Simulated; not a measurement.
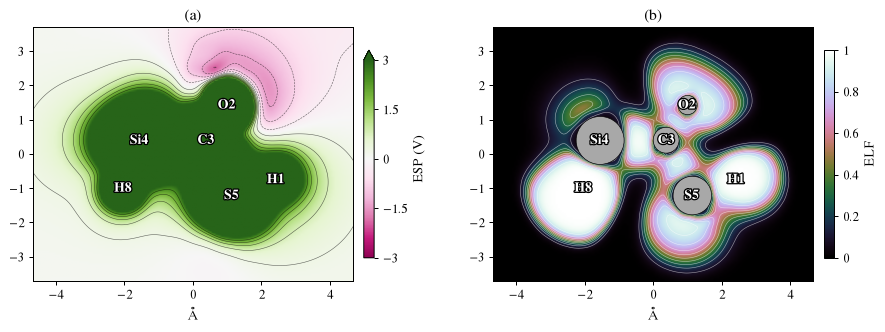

*CH4OSSi. (a) molecular electrostatic potential; (b) electron localisation function on the plane of atoms O2, C3 and Si4. Grey discs cover the atomic cores in the ELF map.*

The product side of a reaction path; geometry: PBE0-D4/def2-TZVP.

Method: RKS PBE0-D4/def2-TZVPP.

```csv
atom,x (Å),y (Å),z (Å)
H,-2.1352,-0.8849,-1.7391
O,0.4343,-0.5650,-1.6763
C,-0.1561,-0.2654,-0.6740
Si,0.7699,0.4102,0.8754
S,-1.9272,-0.4054,-0.4983
H,1.7378,-0.6312,1.2930
H,1.4758,1.6442,0.4574
H,-0.1992,0.6975,1.9619
```

Q: Interpret the plot.

A: The plane passes through H, O, C, Si and S nuclei. C–O (1.20 Å): the ELF peaks at about 0.85 between the atoms; a short, multiple covalent bond. C–S (1.79 Å): the ELF peaks at about 0.90 between the atoms (a covalent bond). C–Si (1.93 Å): the ELF peaks at about 1 between the atoms (a covalent bond). S–H (1.35 Å): the ELF climbs to about 1 towards the hydrogen, as it does in any bond to H. Si–H (1.48 Å): the ELF climbs to about 1 towards the hydrogen. The ELF also peaks beside S5 and O2, away from the bonds: lone-pair regions. Outside the dense part of the molecule the potential is most negative (−1.9 V) near O2.

A run of the PBE0-D4/def2-TZVPP calculation behind this (8 atoms in its input) took 3 s of wall time on 4 threads of Arm Neoverse N1. The command was `dft run in.yaml --threads 4 --pin off --events-out ev --progress --plain --max-ram 9574MiB`. The host was shared, and the program was a development build.
